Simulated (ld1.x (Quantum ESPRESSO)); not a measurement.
# I, TM: a sweep of the radius of the d waves

Aim: generate and test one potential in full, then change the radius of the d waves and see what happens to hardness, ghosts and transferability.

Program: ld1.x (Quantum ESPRESSO) 7.5. Reference atom: PBE, scalar-relativistic, spherical and spin-unpolarised. All values are calculated.

2 further runs of the same task are left out: 2 set aside as unsound or not needed.

## (1) The atom and the settings

The settings as typed:

- element: iodine (I, Z = 53)
- type: norm-conserving Troullier–Martins (Kleinman–Bylander form)
- frozen core: [Kr] 4d10
- valence charge: 7
- reference configuration: 5s2 5p5
- partial waves: 5s (bound): rc 1.35 bohr; 5p (bound): rc 1.90 bohr; 5d channel at 0.3 Ry: rc 1.50 bohr
- local potential: all-electron potential smoothed inside 1.90 bohr (lloc = -1)
- core correction: a·sin(br)/r model core inside 1.15 bohr

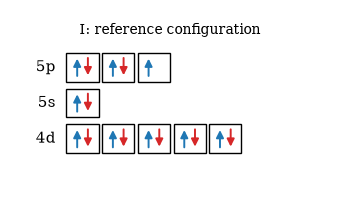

The outer shells as boxes. The arrows follow Hund's rule for the drawing; the calculation itself is spin-unpolarised.

The nodes and maxima of the atom's own shells, from an earlier all-electron run, set the scale for the radii.

All-electron outer shells of the reference configuration (PBE, scalar-relativistic, ld1.x):

```tsv
shell	level (eV)	outermost node (bohr)	outermost maximum (bohr)
4p	-127.57	0.37	0.72
4d	-50.28	0.35	0.78
5s	-17.41	0.88	1.70
5p	-7.09	0.96	2.02
```

## (2) The first potential

I.in reads:

```
 &input
   title='I', zed=53., rel=1, dft='PBE', iswitch=3,
   config='[Kr] 4d10 5s2 5p5 5d-2',
   nld=3, rlderiv=2.05, eminld=-3.0, emaxld=5.0, deld=0.02
 /
 &inputp
   pseudotype=2, tm=.true., lloc=-1, rcloc=1.90,
   nlcc=.true., rcore=1.15,
   file_pseudopw='I.UPF', file_wfcaegen='ae.wfc', file_wfcncgen='nc.wfc', file_beta='beta', file_chi='chi'
 /
3
5S  1  0   2.00   0.00  1.35  1.35  0.0
5P  2  1   5.00   0.00  1.90  1.90  0.0
5D  3  2  -2.00   0.30  1.50  1.50  0.0
 &test
   configts(1)='5s2 5p5'
 /
```

On the command line:

```sh
$ ld1.x < I.in > I.out
```

Output in I.out (without the banner and most projector matrices):

```text
     Program LD1 v.7.5
     --------------------------- All-electron run ----------------------------

     I
     scalar relativistic calculation

     atomic number is 53.00
     dft =PBE   lsd =0 sic =0 latt =0  beta=0.20 tr2=1.0E-14
     Exchange-correlation= PBE
                           (   1   4   3   4   0   0   0)
     mesh =1247 r(mesh) =  99.95380 a.u. xmin = -7.00 dx = 0.01250
     1 Ry =  13.60569312 eV, c = 137.03599908

     n l     nl                  e(Ry)          e(Ha)          e(eV)
     1 0     1S 1( 2.00)     -2424.3583     -1212.1792    -32985.0753
     2 0     2S 1( 2.00)      -374.5694      -187.2847     -5096.2757
     2 1     2P 1( 6.00)      -336.1798      -168.0899     -4573.9590
     3 0     3S 1( 2.00)       -75.5998       -37.7999     -1028.5883
     3 1     3P 1( 6.00)       -63.1611       -31.5805      -859.3504
     4 0     4S 1( 2.00)       -13.2735        -6.6367      -180.5947
     4 1     4P 1( 6.00)        -9.3762        -4.6881      -127.5694
     3 2     3D 1(10.00)       -44.5378       -22.2689      -605.9680
     4 2     4D 1(10.00)        -3.6954        -1.8477       -50.2791
     5 0     5S 1( 2.00)        -1.2794        -0.6397       -17.4072
     5 1     5P 1( 5.00)        -0.5208        -0.2604        -7.0858

     final scf error:  6.9E-15 reached in  24 iterations

     Etot =  -14232.800439 Ry,   -7116.400219 Ha, -193647.115053 eV

     Ekin =   14939.887313 Ry,    7469.943657 Ha,  203267.522078 eV
     Encl =  -34438.631382 Ry,  -17219.315691 Ha, -468561.450163 eV
     Eh   =    5627.968328 Ry,    2813.984164 Ha,   76572.409982 eV
     Exc  =    -362.024698 Ry,    -181.012349 Ha,   -4925.596949 eV

     normalization and overlap integrals

     s(1S/1S) =  1.000000  <r> =   0.0272  <r2> =    0.0010  r(max) =   0.0175
     s(2S/2S) =  1.000000  <r> =   0.1172  <r2> =    0.0162  r(max) =   0.0995
     s(2P/2P) =  1.000000  <r> =   0.1025  <r2> =    0.0128  r(max) =   0.0794
     s(3S/3S) =  1.000000  <r> =   0.3141  <r2> =    0.1127  r(max) =   0.2843
     s(3P/3P) =  1.000000  <r> =   0.3121  <r2> =    0.1130  r(max) =   0.2807
     s(4S/4S) =  1.000000  <r> =   0.7400  <r2> =    0.6185  r(max) =   0.6820
     s(4P/4P) =  1.000000  <r> =   0.7920  <r2> =    0.7147  r(max) =   0.7169
     s(3D/3D) =  1.000000  <r> =   0.2886  <r2> =    0.0986  r(max) =   0.2327
     s(4D/4D) =  1.000000  <r> =   0.9213  <r2> =    0.9944  r(max) =   0.7825
     s(5S/5S) =  1.000000  <r> =   1.9657  <r2> =    4.3827  r(max) =   1.6984
     s(5P/5P) =  1.000000  <r> =   2.4752  <r2> =    7.0926  r(max) =   2.0233

     ------------------------ End of All-electron run ------------------------

     --------------------- Generating NC pseudopotential ---------------------

      Generating local potential from pseudized AE potential:
      Matching radius rcloc =   1.9000

      Local pseudo, rcloc= 1.877 Estimated cut-off energy=     7.08 Ry

      Computing core charge for nlcc:

       r > 1.15 : true rho core
       r < 1.15 : rho core = a sin(br)/r    a=  19.06  b=   2.28

      Integrated core pseudo-charge :  13.24

      Wfc   5S  rcut= 1.356  Using Troullier-Martins method

      Wfc   5P  rcut= 1.877  Using Troullier-Martins method

      Wfc   5D  rcut= 1.499  Using Troullier-Martins method

     ------------------- End of pseudopotential generation -------------------

     [... the all-electron block is printed once more ...]


     Computing logarithmic derivative in   2.06159
     Computing logarithmic derivative in   2.06159
     Computing the partial wave expansion
     R is outside the sphere for l=    0 j= 0.00
     R is outside the sphere for l=    1 j= 0.00
     R is outside the sphere for l=    2 j= 0.00

     ---------------------- Testing the pseudopotential ----------------------

     I
     scalar relativistic calculation

     atomic number is 53.00   valence charge is  7.00
     dft =PBE   lsd =0 sic =0 latt =0  beta=0.20 tr2=1.0E-14
     mesh =1247 r(mesh) =  99.95380 xmin = -7.00 dx = 0.01250

     n l     nl             e AE (Ry)        e PS (Ry)    De AE-PS (Ry)
     1 0     5S   1( 2.00)       -1.27940       -1.27939       -0.00001
     2 1     5P   1( 5.00)       -0.52079       -0.52079       -0.00000

     eps = 6.2E-15  iter =  5

     Etot =  -14232.800439 Ry,   -7116.400219 Ha, -193647.115053 eV
     Etotps =   -46.573714 Ry,     -23.286857 Ha,    -633.667667 eV

     Ekin =       6.492127 Ry,       3.246063 Ha,      88.329887 eV
     Encl =     -47.445089 Ry,     -23.722545 Ha,    -645.523323 eV
     Ehrt =      18.978266 Ry,       9.489133 Ha,     258.212463 eV
     Ecxc =     -28.971442 Ry,     -14.485721 Ha,    -394.176547 eV
     (Ecc =     -23.425553 Ry,     -11.712777 Ha,    -318.720891 eV)
     Epseu=       4.372424 Ry,       2.186212 Ha,      59.489854 eV

     ---------------------- End of pseudopotential test ----------------------
```

Run time: 2.4 s. Hardware: 1 thread, shared host. This counts the later configuration tests of the new file too.

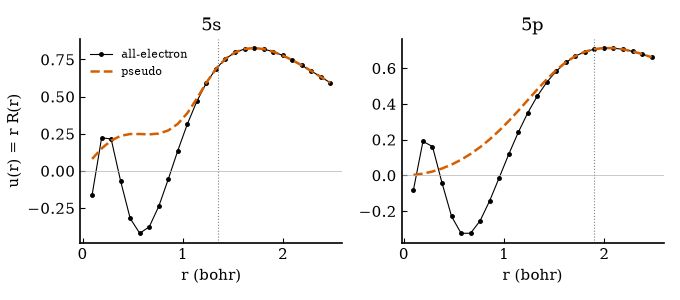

Bound waves of the atom and their pseudo partners (5s, 5p), with the matching radii dotted. The curves join 26 sampled radii, too few to resolve the innermost nodes.

## (3) Configuration tests

I.test.in reads:

```
 &input
   title='I', zed=53., rel=1, dft='PBE', iswitch=2,
   config='[Kr] 4d10 5s2 5p5 5d-2'
 /
 &test
   file_pseudo='I.UPF', nconf=8,
   configts(1)='5s2 5p5',
   configts(2)='5s2 5p4',
   configts(3)='5s2 5p3',
   configts(4)='5s2 5p2',
   configts(5)='5s2 5p5.3',
   configts(6)='5s2 5p4.5',
   configts(7)='5s1 5p6',
   configts(8)='5s1 5p5'
 /
```

On the command line:

```sh
$ ld1.x < I.test.in > I.test.out
```

I.test.out, the pseudopotential blocks:

```text
     ---------------------- Testing the pseudopotential ----------------------

     I
     scalar relativistic calculation

     atomic number is 53.00   valence charge is  7.00
     dft =PBE   lsd =0 sic =0 latt =0  beta=0.20 tr2=1.0E-14
     mesh =1247 r(mesh) =  99.95380 xmin = -7.00 dx = 0.01250

     n l     nl             e AE (Ry)        e PS (Ry)    De AE-PS (Ry)
     1 0     5S   1( 2.00)       -1.27940       -1.27939       -0.00001
     2 1     5P   1( 5.00)       -0.52079       -0.52079        0.00000

     eps = 1.8E-15  iter =  4

     Etot =  -14232.800439 Ry,   -7116.400219 Ha, -193647.115053 eV
     Etotps =   -46.573715 Ry,     -23.286858 Ha,    -633.667675 eV

     Ekin =       6.492127 Ry,       3.246063 Ha,      88.329881 eV
     Encl =     -47.445090 Ry,     -23.722545 Ha,    -645.523328 eV
     Ehrt =      18.978266 Ry,       9.489133 Ha,     258.212466 eV
     Ecxc =     -28.971442 Ry,     -14.485721 Ha,    -394.176548 eV
     (Ecc =     -23.425553 Ry,     -11.712777 Ha,    -318.720891 eV)
     Epseu=       4.372424 Ry,       2.186212 Ha,      59.489854 eV

     ---------------------- End of pseudopotential test ----------------------

     ---------------------- Testing the pseudopotential ----------------------

     I
     [...]
     n l     nl             e AE (Ry)        e PS (Ry)    De AE-PS (Ry)
     1 0     5S   1( 2.00)       -1.92933       -1.92790       -0.00143
     2 1     5P   1( 4.00)       -1.12812       -1.12752       -0.00060

     eps = 4.5E-17  iter =  9

     Etot =  -14231.982320 Ry,   -7115.991160 Ha, -193635.983973 eV
     Etotps =   -45.755639 Ry,     -22.877819 Ha,    -622.537182 eV
     dEtot_ae =       0.818119 Ry
     dEtot_ps =       0.818076 Ry,   Delta E=       0.000043 Ry

     [...]
     ---------------------- End of pseudopotential test ----------------------

     ---------------------- Testing the pseudopotential ----------------------

     I
     [...]
     n l     nl             e AE (Ry)        e PS (Ry)    De AE-PS (Ry)
     1 0     5S   1( 2.00)       -2.64620       -2.64307       -0.00312
     2 1     5P   1( 3.00)       -1.79929       -1.79797       -0.00133

     eps = 9.1E-15  iter =  9

     Etot =  -14230.523651 Ry,   -7115.261826 Ha, -193616.137782 eV
     Etotps =   -44.297543 Ry,     -22.148772 Ha,    -602.698781 eV
     dEtot_ae =       2.276787 Ry
     dEtot_ps =       2.276172 Ry,   Delta E=       0.000616 Ry

     [...]
     ---------------------- End of pseudopotential test ----------------------

     ---------------------- Testing the pseudopotential ----------------------

     I
     [...]
     n l     nl             e AE (Ry)        e PS (Ry)    De AE-PS (Ry)
     1 0     5S   1( 2.00)       -3.41498       -3.41054       -0.00445
     2 1     5P   1( 2.00)       -2.52054       -2.51890       -0.00164

     eps = 3.6E-15  iter = 10

     Etot =  -14228.368071 Ry,   -7114.184035 Ha, -193586.809613 eV
     Etotps =   -42.142912 Ry,     -21.071456 Ha,    -573.383529 eV
     dEtot_ae =       4.432368 Ry
     dEtot_ps =       4.430803 Ry,   Delta E=       0.001565 Ry

     [...]
     ---------------------- End of pseudopotential test ----------------------

     ---------------------- Testing the pseudopotential ----------------------

     I
     [...]
     n l     nl             e AE (Ry)        e PS (Ry)    De AE-PS (Ry)
     1 0     5S   1( 2.00)       -1.10122       -1.10151        0.00029
     2 1     5P   1( 5.30)       -0.35438       -0.35449        0.00010

     eps = 7.7E-15  iter = 11

     Etot =  -14232.931472 Ry,   -7116.465736 Ha, -193648.897846 eV
     Etotps =   -46.704797 Ry,     -23.352399 Ha,    -635.451141 eV
     dEtot_ae =      -0.131033 Ry
     dEtot_ps =      -0.131082 Ry,   Delta E=       0.000049 Ry

     [...]
     ---------------------- End of pseudopotential test ----------------------

     ---------------------- Testing the pseudopotential ----------------------

     I
     [...]
     n l     nl             e AE (Ry)        e PS (Ry)    De AE-PS (Ry)
     1 0     5S   1( 2.00)       -1.59469       -1.59403       -0.00066
     2 1     5P   1( 4.50)       -0.81530       -0.81504       -0.00026

     eps = 7.7E-15  iter =  8

     Etot =  -14232.467336 Ry,   -7116.233668 Ha, -193642.582957 eV
     Etotps =   -46.240582 Ry,     -23.120291 Ha,    -629.135164 eV
     dEtot_ae =       0.333103 Ry
     dEtot_ps =       0.333133 Ry,   Delta E=      -0.000031 Ry

     [...]
     ---------------------- End of pseudopotential test ----------------------

     ---------------------- Testing the pseudopotential ----------------------

     I
     [...]
     n l     nl             e AE (Ry)        e PS (Ry)    De AE-PS (Ry)
     1 0     5S   1( 1.00)       -1.33222       -1.33368        0.00146
     2 1     5P   1( 6.00)       -0.55997       -0.55939       -0.00058

     eps = 8.3E-16  iter =  9

     Etot =  -14232.034993 Ry,   -7116.017496 Ha, -193636.700626 eV
     Etotps =   -45.807330 Ry,     -22.903665 Ha,    -623.240473 eV
     dEtot_ae =       0.765446 Ry
     dEtot_ps =       0.766385 Ry,   Delta E=      -0.000939 Ry

     [...]
     ---------------------- End of pseudopotential test ----------------------

     ---------------------- Testing the pseudopotential ----------------------

     I
     [...]
     n l     nl             e AE (Ry)        e PS (Ry)    De AE-PS (Ry)
     1 0     5S   1( 1.00)       -1.98438       -1.98487        0.00049
     2 1     5P   1( 5.00)       -1.17158       -1.17036       -0.00121

     eps = 4.0E-16  iter =  9

     Etot =  -14231.175313 Ry,   -7115.587657 Ha, -193625.004094 eV
     Etotps =   -44.948309 Ry,     -22.474154 Ha,    -611.552892 eV
     dEtot_ae =       1.625126 Ry
     dEtot_ps =       1.625407 Ry,   Delta E=      -0.000281 Ry

     [...]
     ---------------------- End of pseudopotential test ----------------------
```

Excitation and ionisation energies from 5s2 5p5, with the error of the potential. The frozen-core shift comes from a second all-electron run, not shown, with the core orbitals held at their reference shape; it is that run's ΔE less the relaxed one.

| valence configuration | charge | ΔE all-electron (eV) | error AE − PS (meV) | frozen-core shift (meV) |
| --- | --- | --- | --- | --- |
| 5s2 5p4 | +1 | 11.131 | +0.6 | +6.0 |
| 5s2 5p3 | +2 | 30.977 | +8.4 | +33 |
| 5s2 5p2 | +3 | 60.305 | +21 | +111 |
| 5s2 5p5.3 | -0.3 | -1.783 | +0.7 | -0.2 |
| 5s2 5p4.5 | +0.5 | 4.532 | -0.4 | +1.6 |
| 5s1 5p6 | 0 | 10.414 | -13 | +7.3 |
| 5s1 5p5 | +1 | 22.111 | -3.8 | +23 |

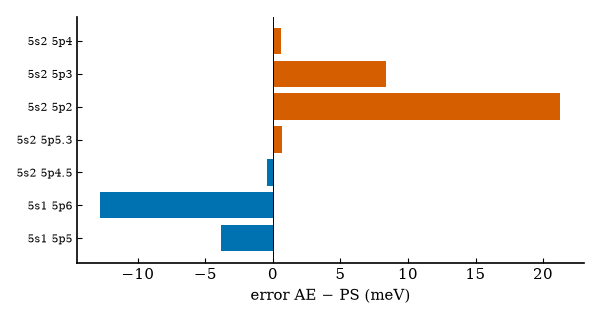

Error of the potential in each test configuration.

[end of part 1 of 2]
